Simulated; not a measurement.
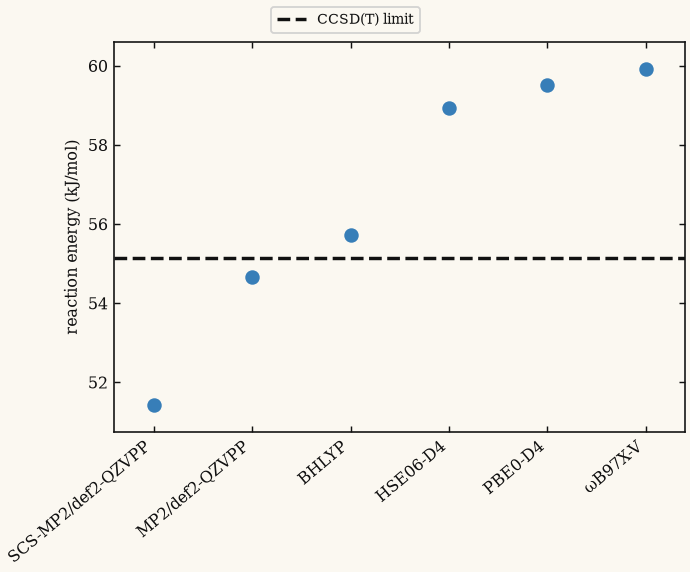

Electronic reaction energy of CH₄Cl₂SSi (S[SiH](Cl)CCl) + HI (I) → CH₂ClI (ClCI) + SiH₃SCl (S[SiH2]Cl) (SMILES in brackets) at several levels (functionals in def2-TZVPP unless a basis is named), isolated molecules at PBE0-D4 triple-zeta geometries, minima by their frequencies, no zero-point or thermal terms. The line is frozen-core CCSD(T) at the basis limit (MP2 extrapolated from triple and quadruple zeta, plus CCSD(T) less MP2 in a smaller set). No dispersion term is added to BHLYP. The distance of SCS-MP2/def2-QZVPP and MP2/def2-QZVPP to the limit includes basis error. Core potentials past Kr.

What do zero-point energy and temperature add?

Answer. Zero-point change 6.7 kJ/mol; at 298.15 K and 1 bar the CCSD(T) limit plus thermal terms gives an enthalpy of reaction of 58.5 and a free energy of 52.4 kJ/mol (harmonic PBE0-D4 modes, ideal gas).

Give the values.

Answer.
```csv
level,kJ/mol,less CCSD(T) limit
SCS-MP2/def2-QZVPP,51.4,−3.7
MP2/def2-QZVPP,54.7,−0.5
BHLYP,55.7,0.6
HSE06-D4,58.9,3.8
PBE0-D4,59.5,4.4
ωB97X-V,59.9,4.8
CCSD(T) limit,55.1,0.0
```

Known limits of this run: outer-core shells are correlated without core-valence functions, which makes the correlated values less sure; spin-orbit coupling is left out, and with I it can shift these values; one conformer of each flexible molecule.
